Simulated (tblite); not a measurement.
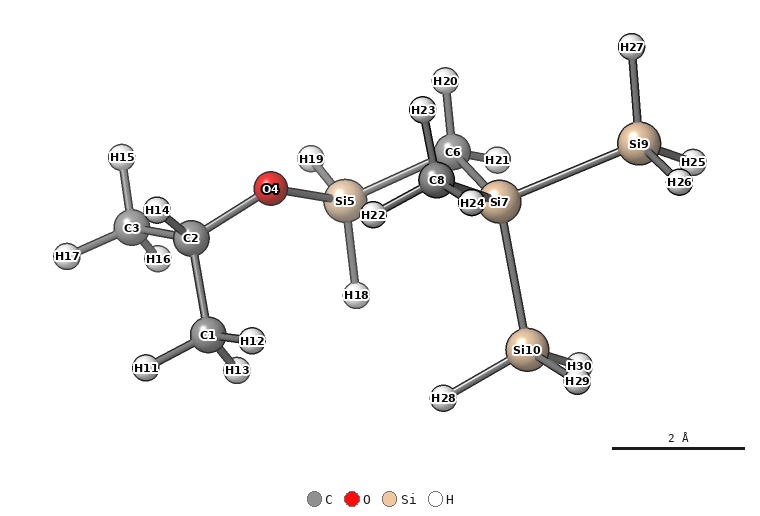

*The structure as given in the input (ball-and-stick view, seen at a tilt; atoms are numbered from 1 in the order of the input).*

Bond lengths as drawn: C–C 1.51 to 1.54 Å, C–H 1.08 to 1.11 Å, C–O 1.43 Å, C–Si 1.84 to 1.86 Å, H–Si 1.48 to 1.49 Å, O–Si 1.65 Å and Si–Si 2.31 to 2.33 Å.

**C5H20OSi4: geometry relaxation (part 1 of 2)**

- system: C5H20OSi4, SMILES CC(C)O[SiH2]C[Si](C)([SiH3])[SiH3]
- method: GFN2-xTB geometry optimisation, gas phase (tblite 0.8.0)

The run did not end well.

### The input
```
{"job": {"xc": "GFN2-xTB", "basis": "xTB", "kind": "relax"}, "charge": 0, "multiplicity": 1}
C     -2.829300    -0.987600     0.476000
C     -2.774300     0.541000     0.331400
C     -3.778300     1.075200    -0.659000
O     -1.439700     1.021400     0.121600
Si    -0.565400     0.764400    -1.254000
C      1.243700     1.064300    -1.056300
Si     1.970500    -0.048100     0.234100
C      1.353500     0.251800     1.959200
Si     4.272200     0.296100     0.252200
Si     1.807600    -2.293000    -0.275300
H     -3.827500    -1.300700     0.831000
H     -2.085700    -1.346300     1.185300
H     -2.658000    -1.485400    -0.468000
H     -3.048700     0.944900     1.316700
H     -3.704100     2.175700    -0.747800
H     -3.639000     0.659600    -1.649800
H     -4.807000     0.838600    -0.346300
H     -0.795200    -0.618800    -1.749300
H     -1.090600     1.680300    -2.298300
H      1.421400     2.113100    -0.769900
H      1.750000     0.917800    -2.009600
H      0.298000    -0.045000     2.064600
H      1.426200     1.314000     2.235300
H      1.913600    -0.327100     2.695200
H      4.818900     0.013600    -1.094100
H      4.895400    -0.585000     1.266200
H      4.540300     1.722900     0.595300
H      0.388200    -2.712200    -0.216500
H      2.593900    -3.096100     0.691700
H      2.331300    -2.521000    -1.645200
```

The first line tells a small driver script what to run in tblite; the rest is the geometry in Å.

Launched with:
```bash
OMP_NUM_THREADS=1 python <driver script> task.json out
```

### Log
```
step      E/eV     max force
  0    -867.84678    1.982
  1    -868.00589    0.915
  2    -868.06703    0.443
  3    -868.10535    0.399
  4    -868.13722    0.519
  5    -868.17259    0.501
  6    -868.20854    0.347
  7    -868.23992    0.347
  8    -868.26126    0.260
  9    -868.27662    0.235
 10    -868.28761    0.186
 11    -868.29527    0.165
 12    -868.30177    0.195
 13    -868.30765    0.177
 14    -868.31255    0.139
 15    -868.31607    0.108
 16    -868.31840    0.108
 17    -868.32043    0.090
 18    -868.32267    0.115
 19    -868.32500    0.110
 20    -868.32722    0.098
 21    -868.32920    0.087
 22    -868.33112    0.097
 23    -868.33320    0.138
 24    -868.33530    0.126
 25    -868.33706    0.097
 26    -868.33844    0.082
 27    -868.33974    0.063
 28    -868.34123    0.076
 29    -868.34280    0.083
 30    -868.34410    0.076
 31    -868.34506    0.066
 32    -868.34601    0.080
 33    -868.34718    0.089
 34    -868.34846    0.079
 35    -868.34960    0.059
 36    -868.35053    0.054
 37    -868.35135    0.065
 38    -868.35213    0.059
 39    -868.35280    0.055
 40    -868.35332    0.050
 41    -868.35378    0.058
 42    -868.35429    0.054
 43    -868.35482    0.051
 44    -868.35531    0.039
 45    -868.35531    0.039
 46    -868.35553    0.035
 47    -868.35608    0.035
 48    -868.35625    0.035
 49    -868.35667    0.037
 50    -868.35693    0.032
 51    -868.35722    0.029
 52    -868.35746    0.031
 53    -868.35775    0.038
 54    -868.35803    0.037
 55    -868.35833    0.034
 56    -868.35861    0.032
 57    -868.35887    0.029
 58    -868.35910    0.032
 59    -868.35932    0.030
 60    -868.35954    0.035
 61    -868.35976    0.027
 62    -868.35998    0.033
 63    -868.36020    0.036
 64    -868.36044    0.042
 65    -868.36070    0.047
 66    -868.36096    0.036
 67    -868.36118    0.028
 68    -868.36136    0.028
 69    -868.36154    0.027
 70    -868.36174    0.025
 71    -868.36193    0.026
 72    -868.36208    0.020
 73    -868.36220    0.019
 74    -868.36231    0.020
 75    -868.36244    0.028
 76    -868.36258    0.035
 77    -868.36273    0.035
 78    -868.36288    0.029
 79    -868.36304    0.030
 80    -868.36320    0.033
 81    -868.36336    0.032
 82    -868.36352    0.031
 83    -868.36369    0.036
 84    -868.36386    0.044
 85    -868.36402    0.041
 86    -868.36414    0.028
 87    -868.36424    0.018
 88    -868.36433    0.027
 89    -868.36446    0.041
 90    -868.36462    0.046
 91    -868.36479    0.039
 92    -868.36493    0.029
 93    -868.36505    0.022
 94    -868.36513    0.020
 95    -868.36519    0.018
 96    -868.36523    0.015
 97    -868.36526    0.012
 98    -868.36530    0.015
 99    -868.36533    0.016
100    -868.36537    0.013
101    -868.36542    0.015
102    -868.36548    0.018
103    -868.36554    0.016
104    -868.36559    0.013
105    -868.36562    0.012
106    -868.36565    0.012
107    -868.36567    0.012
108    -868.36571    0.012
109    -868.36575    0.013
110    -868.36579    0.009
111    -868.36582    0.007
112    -868.36583    0.008
113    -868.36586    0.011
114    -868.36589    0.012
115    -868.36594    0.013
116    -868.36599    0.016
117    -868.36605    0.016
118    -868.36612    0.019
119    -868.36620    0.017
120    -868.36629    0.019
121    -868.36635    0.015
122    -868.36640    0.014
123    -868.36646    0.015
124    -868.36652    0.016
125    -868.36659    0.014
126    -868.36664    0.013
127    -868.36669    0.016
128    -868.36674    0.015
129    -868.36678    0.016
130    -868.36683    0.013
131    -868.36686    0.013
132    -868.36689    0.013
133    -868.36692    0.012
134    -868.36694    0.011
135    -868.36696    0.010
136    -868.36699    0.010
137    -868.36702    0.011
138    -868.36704    0.012
139    -868.36707    0.012
140    -868.36710    0.012
141    -868.36712    0.012
142    -868.36714    0.011
143    -868.36717    0.014
144    -868.36721    0.018
145    -868.36725    0.016
146    -868.36728    0.009
147    -868.36730    0.010
148    -868.36733    0.009
149    -868.36735    0.011
150    -868.36737    0.009
151    -868.36738    0.009
152    -868.36740    0.008
153    -868.36741    0.009
154    -868.36743    0.009
155    -868.36745    0.011
156    -868.36746    0.009
157    -868.36747    0.008
158    -868.36748    0.007
159    -868.36749    0.009
160    -868.36751    0.011
161    -868.36752    0.012
162    -868.36754    0.012
163    -868.36755    0.007
164    -868.36756    0.007
165    -868.36757    0.010
166    -868.36759    0.016
167    -868.36762    0.020
168    -868.36766    0.018
169    -868.36771    0.015
170    -868.36776    0.014
171    -868.36782    0.020
172    -868.36788    0.024
173    -868.36793    0.018
174    -868.36797    0.014
175    -868.36801    0.019
176    -868.36805    0.021
177    -868.36810    0.018
178    -868.36812    0.015
179    -868.36814    0.011
180    -868.36816    0.011
181    -868.36818    0.009
182    -868.36819    0.007
183    -868.36820    0.008
184    -868.36822    0.009
185    -868.36824    0.008
186    -868.36825    0.006
187    -868.36826    0.006
188    -868.36827    0.006
189    -868.36828    0.007
190    -868.36829    0.009
191    -868.36830    0.009
192    -868.36831    0.009
193    -868.36832    0.007
194    -868.36833    0.007
195    -868.36835    0.008
196    -868.36836    0.009
197    -868.36839    0.014
198    -868.36842    0.016
199    -868.36845    0.013
200    -868.36848    0.010
201    -868.36851    0.014
202    -868.36854    0.014
203    -868.36857    0.015
204    -868.36860    0.017
205    -868.36864    0.013
206    -868.36868    0.014
207    -868.36872    0.012
208    -868.36876    0.014
209    -868.36879    0.013
210    -868.36882    0.012
211    -868.36884    0.011
212    -868.36885    0.009
213    -868.36886    0.009
214    -868.36888    0.008
215    -868.36889    0.009
216    -868.36891    0.009
217    -868.36892    0.009
218    -868.36894    0.008
219    -868.36895    0.007
220    -868.36897    0.009
221    -868.36900    0.009
222    -868.36903    0.011
223    -868.36906    0.012
224    -868.36909    0.018
225    -868.36907    0.020
226    -868.36915    0.014
227    -868.36919    0.014
228    -868.36928    0.032
229    -868.36936    0.026
230    -868.36945    0.051
231    -868.36960    0.015
232    -868.36970    0.026
233    -868.36980    0.029
234    -868.36990    0.018
235    -868.37001    0.028
236    -868.37014    0.019
237    -868.37025    0.021
238    -868.37039    0.023
239    -868.37046    0.047
240    -868.37071    0.021
241    -868.37080    0.019
242    -868.37092    0.023
243    -868.37098    0.017
244    -868.37110    0.019
245    -868.37119    0.019
246    -868.37127    0.019
247    -868.37137    0.021
248    -868.37151    0.022
249    -868.37168    0.032
250    -868.37185    0.034
251    -868.37203    0.031
252    -868.37228    0.050
253    -868.37261    0.042
254    -868.37143    0.175
255    -868.37305    0.030
256    -868.37323    0.027
257    -868.37362    0.051
258    -868.37381    0.034
259    -868.37423    0.048
260    -868.37487    0.057
261    -868.37522    0.050
262    -868.37548    0.034
263    -868.37565    0.029
264    -868.37608    0.039
265    -868.37620    0.032
266    -868.37644    0.030
267    -868.37658    0.028
268    -868.37678    0.032
269    -868.37692    0.028
270    -868.37702    0.017
271    -868.37708    0.014
272    -868.37714    0.016
273    -868.37719    0.020
274    -868.37725    0.014
275    -868.37731    0.013
276    -868.37736    0.014
277    -868.37743    0.019
278    -868.37750    0.018
279    -868.37756    0.016
280    -868.37761    0.018
281    -868.37768    0.015
282    -868.37775    0.019
283    -868.37784    0.017
284    -868.37794    0.027
285    -868.37803    0.023
286    -868.37811    0.018
287    -868.37817    0.016
288    -868.37824    0.020
289    -868.37832    0.024
290    -868.37840    0.018
291    -868.37847    0.018
292    -868.37853    0.015
293    -868.37858    0.018
294    -868.37865    0.017
295    -868.37872    0.020
296    -868.37880    0.015
297    -868.37887    0.016
298    -868.37894    0.017
299    -868.37903    0.022
300    -868.37913    0.020
301    -868.37923    0.022
302    -868.37934    0.031
303    -868.37945    0.030
304    -868.37958    0.027
305    -868.37970    0.025
306    -868.37981    0.021
307    -868.37991    0.024
308    -868.37999    0.021
309    -868.38004    0.015
310    -868.38009    0.013
311    -868.38014    0.015
312    -868.38020    0.016
313    -868.38029    0.017
314    -868.38037    0.016
315    -868.38045    0.017
316    -868.38051    0.016
317    -868.38060    0.020
318    -868.38071    0.027
319    -868.38084    0.024
320    -868.38094    0.019
321    -868.38103    0.021
322    -868.38110    0.021
323    -868.38119    0.018
324    -868.38129    0.022
325    -868.38138    0.025
326    -868.38146    0.029
327    -868.38156    0.024
328    -868.38165    0.017
329    -868.38174    0.018
330    -868.38184    0.029
331    -868.38197    0.040
332    -868.38212    0.036
333    -868.38224    0.019
334    -868.38230    0.013
335    -868.38235    0.018
336    -868.38240    0.027
337    -868.38246    0.027
338    -868.38253    0.020
339    -868.38259    0.019
340    -868.38266    0.016
341    -868.38275    0.023
342    -868.38285    0.026
343    -868.38296    0.025
344    -868.38306    0.024
345    -868.38316    0.028
346    -868.38326    0.030
347    -868.38338    0.026
348    -868.38354    0.024
349    -868.38372    0.033
350    -868.38401    0.048
351    -868.38436    0.053
352    -868.38443    0.090
353    -868.38491    0.035
354    -868.38514    0.034
355    -868.38569    0.046
356    -868.38596    0.054
357    -868.38649    0.047
358    -868.38712    0.054
359    -868.38735    0.060
360    -868.38782    0.037
361    -868.38810    0.038
362    -868.38869    0.040
363    -868.38919    0.051
364    -868.38985    0.057
365    -868.39035    0.063
366    -868.39030    0.090
367    -868.39134    0.059
368    -868.39203    0.061
369    -868.39346    0.076
370    -868.39444    0.068
371    -868.39537    0.074
372    -868.39611    0.068
```

The GFN2-xTB geometry optimisation behind this (30 atoms in its input) lasted 18 s of wall time on one thread of Intel Xeon Platinum 8259CL. The host was shared with other jobs.
